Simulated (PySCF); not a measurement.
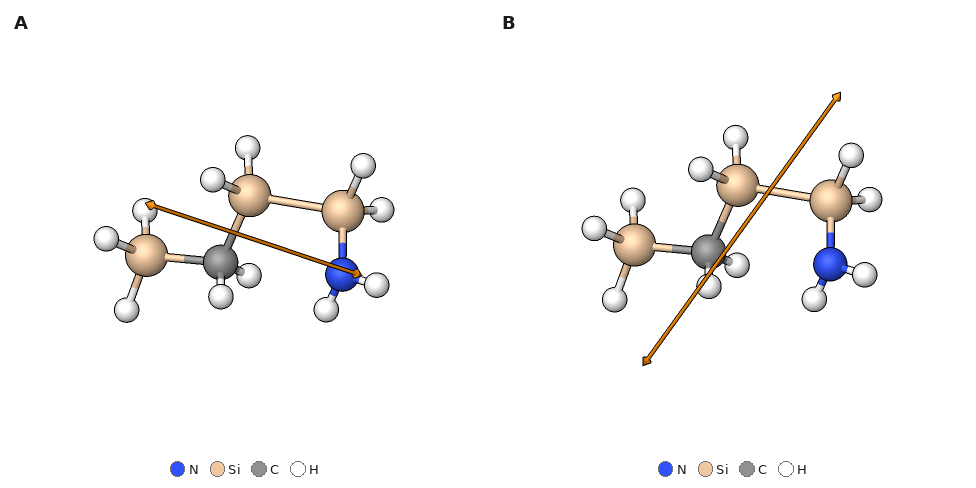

The double arrows show the directions of two transition dipoles from the ground state (lengths mean nothing). The computed structure is the end point of a PBE0-D3(BJ)/def2-SVP optimisation. No frequency run is at hand to confirm it as a minimum. Properties computed with TDDFT ωB97X-D/def2-SVPD, vertical, gas phase, core orbitals frozen in the response (PySCF 2.14.0).

One belongs to singlet state 2 and one to singlet state 6. Which is which?

A: state 6, 7.71 eV (161 nm), oscillator strength 0.017, of mixed character, with the largest part HOMO−1 → LUMO+1 (weight 0.40).
B: state 2, 6.74 eV (184 nm), oscillator strength 0.018, of mixed character, with the largest part HOMO−1 → LUMO (weight 0.41).

The TDDFT wB97X-D/def2-SVPD run behind this (16 atoms in its input) took 87 s on one thread of Intel Xeon Platinum 8375C, with a peak memory of 1 GiB. The host was shared with other jobs.
